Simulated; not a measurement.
# States layer by layer in two layers of H-CC-F chair

The density of states of two layers of H-CC-F chair, projected onto the atoms of each layer (PBE-D4, 30 × 30 k-points in the plane). Symbols along the top name the layers, the dashed line is the Fermi level. The brightest or darkest 1 % of values share one colour.

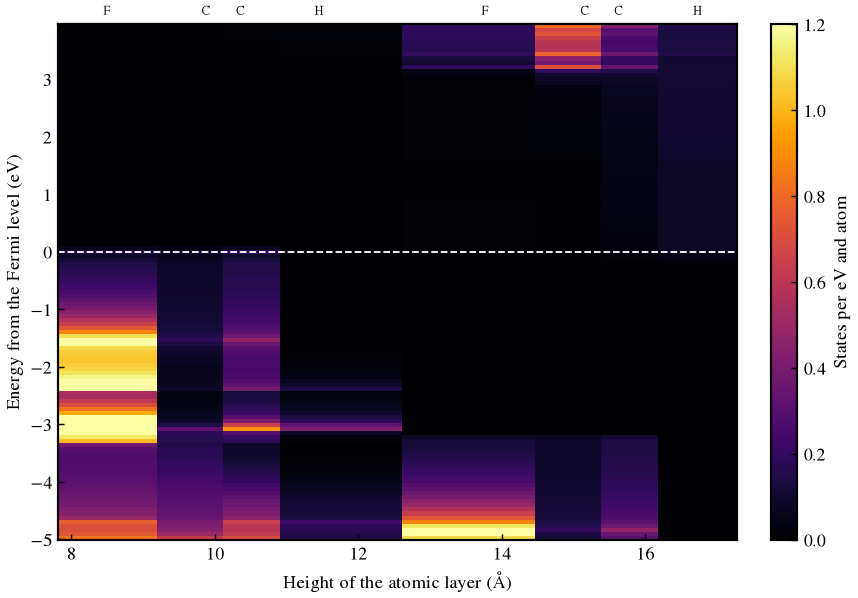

Within 1 eV of the Fermi level the F layer at 8.5 Å has the most states, 0.12 per eV and atom, and several layers, among them the H one at 11.5 Å, the fewest, 0.00. Whether such a sheet can be made isn't tested here.

Values given without a source come from calculations.

The run (SCF and DOS, PBE-D4, HC2F, 8 atoms, k-mesh 30×30×1, cutoff 600 eV) took 1.7 min on 2 threads of AMD EPYC 7R43 (Zen 3), shared host.
